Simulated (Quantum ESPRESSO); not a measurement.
# 1T-PdS2, 1 layer, stepped through the share of short-range exact exchange, part 2 of 3

Aim: how the results for 1T-PdS2, 1 layer change with the share of short-range exact exchange.

Quantum ESPRESSO 7.5; plane-wave DFT, PBE, SG15 norm-conserving pseudopotentials.

So far. Step 2 (Relaxing cell and ions of the reference):  The last row is no step: it is a fresh SCF in the final cell with a new plane-wave basis, -0 meV from the row before.

### Step 3. Ground state, 0

The self-consistent run of this member.

Level of this step: plane-wave DFT, PBE, SG15 norm-conserving pseudopotentials (Quantum ESPRESSO 7.5).

m0.scf.in

```
&control
  prefix = 'm0.scf'
  outdir = './out'
  pseudo_dir = './pseudo'
  calculation = 'scf'
  tprnfor = .true.
/
&system
  ibrav = 0
  nat = 3
  ntyp = 2
  ecutwfc = 60
  ecutrho = 240
  occupations = 'fixed'
  nbnd = 18
/
&electrons
  conv_thr = 1e-08
  mixing_beta = 0.6
  electron_maxstep = 120
/
ATOMIC_SPECIES
  S   32.0600  S_ONCV_PBE-1.2.upf
  Pd  106.4200  Pd_ONCV_PBE-1.2.upf
CELL_PARAMETERS angstrom
  3.55566184600000 0.00000000000000 0.00000000000000
  -1.77783092300000 3.07929348600000 0.00000000000000
  0.00000000000000 0.00000000000000 17.17826322300000
ATOMIC_POSITIONS crystal
  S   0.666666666700 0.333333333300 0.427535178500
  Pd  0.000000000000 0.000000000000 0.500000000000
  S   0.333333333300 0.666666666700 0.572464821500
K_POINTS automatic
  9 9 1 0 0 0
```

Command:

```sh
OMP_NUM_THREADS=1 mpirun -n 4 pw.x -nk 4 -in m0.scf.in > m0.scf.out
```

What it wrote:

```text
[banner, memory and clock lines left out]
Program PWSCF v.7.5 starts
[citation notice left out]

[...]
Message from routine setup:
[...]
bravais-lattice index     =            0
     lattice parameter (alat)  =       6.7192  a.u.
     unit-cell volume          =    1269.2506 (a.u.)^3
     number of atoms/cell      =            3
     number of atomic types    =            2
     number of electrons       =        30.00
     number of Kohn-Sham states=           18
     kinetic-energy cutoff     =      60.0000  Ry
     charge density cutoff     =     240.0000  Ry
     scf convergence threshold =      1.0E-08
     mixing beta               =       0.6000
     number of iterations used =            8  plain     mixing
     Exchange-correlation= PBE
                           (   1   4   3   4   0   0   0)

[...]
PseudoPot. # 1 for S  read from file:
     ./pseudo/S_ONCV_PBE-1.2.upf
     Pseudo is Norm-conserving, Zval =  6.0
     Generated using ONCVPSP code by D. R. Hamann
     Using radial grid of  602 points,  4 beta functions with:
                l(1) =   0
                l(2) =   0
                l(3) =   1
                l(4) =   1

     PseudoPot. # 2 for Pd read from file:
     ./pseudo/Pd_ONCV_PBE-1.2.upf
     Pseudo is Norm-conserving, Zval = 18.0
     Generated using ONCVPSP code by D. R. Hamann
     Using radial grid of  602 points,  6 beta functions with:
                l(1) =   0
                l(2) =   0
                l(3) =   1
                l(4) =   1
                l(5) =   2
                l(6) =   2

     atomic species   valence    mass     pseudopotential
     S                 6.00    32.06000     S ( 1.00)
     Pd               18.00   106.42000     Pd( 1.00)

     12 Sym. Ops., with inversion, found

[...]
number of k points=    12
[...]
Dense  grid:    79709 G-vectors     FFT dimensions: (  36,  36, 162)

     Initial potential from superposition of free atoms

     starting charge      29.9346, renormalised to      30.0000

     negative rho (up, down):  1.161E-04 0.000E+00
     Starting wfcs are random

     per-process dynamical memory:    58.7 Mb

     Self-consistent Calculation

     iteration #  1     ecut=    60.00 Ry     beta= 0.60
     Davidson diagonalization with overlap
     ethr =  1.00E-02,  avg # of iterations = 12.8

     Threshold (ethr) on eigenvalues was too large:
     Diagonalizing with lowered threshold

     Davidson diagonalization with overlap
     ethr =  1.82E-04,  avg # of iterations =  3.6

     negative rho (up, down):  9.392E-06 0.000E+00

     total energy              =    -294.31213412 Ry
     estimated scf accuracy    <       0.05828751 Ry

     iteration #  2     ecut=    60.00 Ry     beta= 0.60
[...]
negative rho (up, down):  5.947E-06 0.000E+00

[...]
total energy              =    -294.30433573 Ry
     estimated scf accuracy    <       0.14019160 Ry

     iteration #  3     ecut=    60.00 Ry     beta= 0.60
[...]
negative rho (up, down):  2.755E-07 0.000E+00

[...]
total energy              =    -294.32833140 Ry
     estimated scf accuracy    <       0.00626943 Ry

     iteration #  4     ecut=    60.00 Ry     beta= 0.60
[...]
total energy              =    -294.32906251 Ry
     estimated scf accuracy    <       0.00034904 Ry

     iteration #  5     ecut=    60.00 Ry     beta= 0.60
[...]
total energy              =    -294.32911111 Ry
     estimated scf accuracy    <       0.00002225 Ry

     iteration #  6     ecut=    60.00 Ry     beta= 0.60
[...]
total energy              =    -294.32911889 Ry
     estimated scf accuracy    <       0.00000659 Ry

     iteration #  7     ecut=    60.00 Ry     beta= 0.60
[...]
total energy              =    -294.32911951 Ry
     estimated scf accuracy    <       0.00000052 Ry

     iteration #  8     ecut=    60.00 Ry     beta= 0.60
[...]
total energy              =    -294.32911972 Ry
     estimated scf accuracy    <       0.00000013 Ry

     iteration #  9     ecut=    60.00 Ry     beta= 0.60
[...]
End of self-consistent calculation

          k = 0.0000 0.0000 0.0000 (  9975 PWs)   bands (ev):

   -86.8691 -52.5711 -52.5711 -52.4854 -15.2509 -13.4627  -6.8896  -6.8896
    -6.6419  -4.7189  -4.7189  -2.7214  -2.3471  -1.8283  -1.8283   0.7114
     0.7114   3.7830

          k = 0.0000 0.1283 0.0000 ( 10007 PWs)   bands (ev):

   -86.8690 -52.5731 -52.5716 -52.4852 -15.1206 -13.4731  -6.8926  -6.8124
    -6.5121  -4.8761  -4.7926  -3.0279  -2.1503  -1.9528  -1.8502   0.1334
     0.5734   4.0539

[...]
highest occupied, lowest unoccupied level (ev):    -1.8283   -0.5959

!    total energy              =    -294.32911973 Ry
     estimated scf accuracy    <          7.3E-09 Ry

     The total energy is the sum of the following terms:
     one-electron contribution =   -1164.59328763 Ry
     hartree contribution      =     581.16356022 Ry
     xc contribution           =     -33.67541947 Ry
     ewald contribution        =     322.77602714 Ry

     convergence has been achieved in   9 iterations

     Forces acting on atoms (cartesian axes, Ry/au):

     atom    1 type  1   force =     0.00000000    0.00000000    0.00077916
     atom    2 type  2   force =     0.00000000    0.00000000    0.00000000
     atom    3 type  1   force =     0.00000000    0.00000000   -0.00077916

     Total force =     0.001102     Total SCF correction =     0.000251
     SCF correction compared to forces is large: reduce conv_thr to get better values

[...]
```

The job ended after 13 s (4 MPI ranks of Arm Neoverse V1, shared host; peak memory 0.45 GiB; 51 s of CPU time).

Numbers from this step:

```
free energy                          : -4004.5517 eV
valence top, on the run's zero       : -1.828 eV
conduction bottom, on the run's zero : -0.5959 eV
gap by band count                    : 1.232 eV
```

### Step 4. Electrostatic potential, 0

plot_num = 11 writes the bare and Hartree potential, from which vacuum levels or, in a crystal, the mean potential are read.

m0.pot.in

```
&inputpp
  prefix = 'm0.scf'
  outdir = './out'
  filplot = 'm0.pot.dat'
  plot_num = 11
/
```

Command:

```sh
OMP_NUM_THREADS=1 mpirun -n 4 pp.x -in m0.pot.in > m0.pot.out
```

What it wrote:

```text
[banner, memory and clock lines left out]
Program POST-PROC v.7.5 starts

          URL

     ./out/m0.scf.save/

     IMPORTANT: XC functional enforced from input :
     Exchange-correlation= PBE
                           (   1   4   3   4   0   0   0)
     Any further DFT definition will be discarded
     Please, verify this is what you really want

     Calling punch_plot, plot_num =  11
     Writing data to file  m0.pot.dat
     Message from routine chdens:
     namelist plot not found or invalid, exiting
```

It took 0.74 s on 4 MPI ranks; peak memory 0.09 GiB; 2.6 s of CPU time.

This step gave:

| Quantity | Value |
| --- | --- |
| potential in the middle of the vacuum, over the valence top | 6.353 eV |

Electrostatic potential energy of an electron; zero at the highest filled level of the SCF mesh. Potential energy, planar mean against z:

```csv
z (Å),"potential energy, planar mean (eV)"
0,6.35
1,6.35
2,6.35
3,6.35
4,6.35
5,6.32
6,5.70
7,-6.54
8,-7.26
9,-10.7
10,-13.8
11,5.23
12,6.30
13,6.35
14,6.35
15,6.35
16,6.35
17,6.35
```

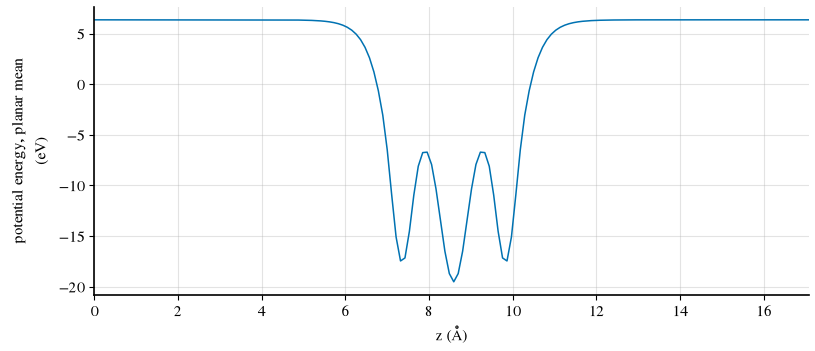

Potential energy, planar mean against z.

### Step 5. Ground state, 0.1

Level of this step: plane-wave DFT, screened hybrid with 0.1 exact exchange, SG15 norm-conserving pseudopotentials (Quantum ESPRESSO 7.5). input_dft overrides the functional of the files.

m1.scf.in, as its differences from the input of step 3:

```diff
@@ -1,3 +1,3 @@
 &control
-  prefix = 'm0.scf'
+  prefix = 'm1.scf'
   outdir = './out'
@@ -15,2 +15,8 @@
   nbnd = 18
+  input_dft = 'hse'
+  exx_fraction = 0.1
+  nqx1 = 3
+  nqx2 = 3
+  nqx3 = 1
+  ecutfock = 60
 /
```

Command:

```sh
OMP_NUM_THREADS=1 mpirun -n 4 pw.x -nk 4 -in m1.scf.in > m1.scf.out
```

What it wrote:

```text
[banner, memory and clock lines left out]
Program PWSCF v.7.5 starts
[...]
Message from routine setup:
[...]
number of electrons       =        30.00
     number of Kohn-Sham states=           18
     kinetic-energy cutoff     =      60.0000  Ry
     charge density cutoff     =     240.0000  Ry
[...]
number of k points=    12
[...]
Dense  grid:    79709 G-vectors     FFT dimensions: (  36,  36, 162)
[...]
negative rho (up, down):  1.161E-04 0.000E+00
     Starting wfcs are random
[...]
negative rho (up, down):  9.392E-06 0.000E+00
[...]
estimated scf accuracy    <       0.05828751 Ry
[...]
negative rho (up, down):  5.947E-06 0.000E+00
[...]
estimated scf accuracy    <       0.14019160 Ry
[...]
negative rho (up, down):  2.755E-07 0.000E+00
[...]
estimated scf accuracy    <       0.00626943 Ry
[...]
estimated scf accuracy    <       0.00034904 Ry
[...]
estimated scf accuracy    <       0.00002225 Ry
[...]
estimated scf accuracy    <       0.00000659 Ry
[...]
estimated scf accuracy    <       0.00000052 Ry
[...]
estimated scf accuracy    <       0.00000013 Ry
[...]
highest occupied, lowest unoccupied level (ev):    -1.8283   -0.5959
!    total energy              =    -294.32911973 Ry
     estimated scf accuracy    <          7.3E-09 Ry
     convergence has been achieved in   9 iterations
[...]
estimated scf accuracy    <       0.00012275 Ry
[...]
estimated scf accuracy    <       0.00004943 Ry
[...]
estimated scf accuracy    <       0.00006623 Ry
[...]
estimated scf accuracy    <       0.00000034 Ry
[...]
estimated scf accuracy    <       0.00000008 Ry
[...]
highest occupied, lowest unoccupied level (ev):    -2.0464   -0.5623
!    total energy              =    -294.29561440 Ry
     estimated scf accuracy    <          6.0E-09 Ry
     convergence has been achieved in   6 iterations
[...]
estimated scf accuracy    <       0.00000448 Ry
[...]
estimated scf accuracy    <       0.00001546 Ry
[...]
estimated scf accuracy    <       0.00000009 Ry
[...]
estimated scf accuracy    <       0.00000001 Ry
[...]
highest occupied, lowest unoccupied level (ev):    -2.0482   -0.5568
!    total energy              =    -294.29568692 Ry
     estimated scf accuracy    <          3.4E-10 Ry
     convergence has been achieved in   5 iterations
[...]
estimated scf accuracy    <       0.00000004 Ry
[...]
estimated scf accuracy    <       0.00000010 Ry
[...]
highest occupied, lowest unoccupied level (ev):    -2.0484   -0.5562
!    total energy              =    -294.29568763 Ry
     estimated scf accuracy    <          1.7E-09 Ry
     convergence has been achieved in   3 iterations
[...]
!!   total energy              =    -294.29568763 Ry
[...]
Total force =     0.009644     Total SCF correction =     0.000055
[...]
```

Run time: 66 s. Hardware: 4 MPI ranks; peak memory 2.7 GiB; 4.4 min of CPU time.

This step gave:

```
free energy                          : -4004.0968 eV
valence top, on the run's zero       : -2.048 eV
conduction bottom, on the run's zero : -0.5562 eV
gap by band count                    : 1.492 eV
```

### Step 6. Ground state, 0.3

Level of this step: plane-wave DFT, screened hybrid with 0.3 exact exchange, SG15 norm-conserving pseudopotentials (Quantum ESPRESSO 7.5). input_dft overrides the functional of the files.

m5.scf.in, as its differences from the input of step 5:

```diff
@@ -1,3 +1,3 @@
 &control
-  prefix = 'm1.scf'
+  prefix = 'm5.scf'
   outdir = './out'
@@ -16,3 +16,3 @@
   input_dft = 'hse'
-  exx_fraction = 0.1
+  exx_fraction = 0.3
   nqx1 = 3
```

Command:

```sh
OMP_NUM_THREADS=1 mpirun -n 4 pw.x -nk 4 -in m5.scf.in > m5.scf.out
```

What it wrote:

```text
[banner, memory and clock lines left out]
Program PWSCF v.7.5 starts
[...]
Message from routine setup:
[...]
number of electrons       =        30.00
     number of Kohn-Sham states=           18
     kinetic-energy cutoff     =      60.0000  Ry
     charge density cutoff     =     240.0000  Ry
[...]
number of k points=    12
[...]
Dense  grid:    79709 G-vectors     FFT dimensions: (  36,  36, 162)
[...]
negative rho (up, down):  1.161E-04 0.000E+00
     Starting wfcs are random
[...]
negative rho (up, down):  9.392E-06 0.000E+00
[...]
estimated scf accuracy    <       0.05828751 Ry
[...]
negative rho (up, down):  5.947E-06 0.000E+00
[...]
estimated scf accuracy    <       0.14019160 Ry
[...]
negative rho (up, down):  2.755E-07 0.000E+00
[...]
estimated scf accuracy    <       0.00626943 Ry
[...]
estimated scf accuracy    <       0.00034904 Ry
[...]
estimated scf accuracy    <       0.00002225 Ry
[...]
estimated scf accuracy    <       0.00000659 Ry
[...]
estimated scf accuracy    <       0.00000052 Ry
[...]
estimated scf accuracy    <       0.00000013 Ry
[...]
highest occupied, lowest unoccupied level (ev):    -1.8283   -0.5959
!    total energy              =    -294.32911973 Ry
     estimated scf accuracy    <          7.3E-09 Ry
     convergence has been achieved in   9 iterations
[...]
estimated scf accuracy    <       0.00087121 Ry
[...]
estimated scf accuracy    <       0.00035751 Ry
[...]
estimated scf accuracy    <       0.00030136 Ry
[...]
estimated scf accuracy    <       0.00000145 Ry
[...]
estimated scf accuracy    <       0.00000026 Ry
[...]
estimated scf accuracy    <       0.00000002 Ry
[...]
highest occupied, lowest unoccupied level (ev):    -2.4811   -0.4933
!    total energy              =    -294.23297299 Ry
     estimated scf accuracy    <          2.7E-09 Ry
     convergence has been achieved in   7 iterations
[...]
estimated scf accuracy    <       0.00014101 Ry
[...]
estimated scf accuracy    <       0.00033917 Ry
[...]
estimated scf accuracy    <       0.00000290 Ry
[...]
estimated scf accuracy    <       0.00000013 Ry
[...]
highest occupied, lowest unoccupied level (ev):    -2.4938   -0.4514
!    total energy              =    -294.23448978 Ry
     estimated scf accuracy    <          1.3E-09 Ry
     convergence has been achieved in   5 iterations
[...]
estimated scf accuracy    <       0.00001476 Ry
[...]
estimated scf accuracy    <       0.00003733 Ry
[...]
estimated scf accuracy    <       0.00000020 Ry
[...]
estimated scf accuracy    <       0.00000001 Ry
[...]
highest occupied, lowest unoccupied level (ev):    -2.4971   -0.4426
!    total energy              =    -294.23457852 Ry
     estimated scf accuracy    <          2.0E-10 Ry
     convergence has been achieved in   5 iterations
[...]
estimated scf accuracy    <       0.00000114 Ry
[...]
estimated scf accuracy    <       0.00000281 Ry
[...]
estimated scf accuracy    <       0.00000002 Ry
[...]
highest occupied, lowest unoccupied level (ev):    -2.4979   -0.4405
!    total energy              =    -294.23458468 Ry
     estimated scf accuracy    <          1.0E-09 Ry
     convergence has been achieved in   4 iterations
[...]
estimated scf accuracy    <       0.00000005 Ry
[...]
estimated scf accuracy    <       0.00000011 Ry
[...]
highest occupied, lowest unoccupied level (ev):    -2.4980   -0.4399
!    total energy              =    -294.23458513 Ry
     estimated scf accuracy    <          1.8E-09 Ry
     convergence has been achieved in   3 iterations
[...]
highest occupied, lowest unoccupied level (ev):    -2.4982   -0.4400
!    total energy              =    -294.23458516 Ry
     estimated scf accuracy    <          3.0E-09 Ry
     convergence has been achieved in   1 iterations
[...]
!!   total energy              =    -294.23458517 Ry
[...]
Total force =     0.026780     Total SCF correction =     0.000116
[...]
```

Wall time 1.8 min (4 MPI ranks); peak memory 2.7 GiB; 7.2 min of CPU time.

Read from the output:

* free energy: -4003.2655 eV
* valence top, on the run's zero: -2.498 eV
* conduction bottom, on the run's zero: -0.4400 eV
* gap by band count: 2.058 eV

(Part 2 of 3 ends here.)

[Logs are printed without paths, hosts, clocks, repeated set-up lines and the standing remarks that a program may print on its own settings, such as how far it seeks lower states.]

[Hosts, paths, dates, database ids (printed as entryN), source tags and the programs' standing remarks are cut or masked in the printed files.]

[Maps of the electrostatic potential energy from the unnamed code leave out the sawtooth potential of an applied field or a dipole correction, so their vacuum need not be flat; planar profiles and work functions include it.]
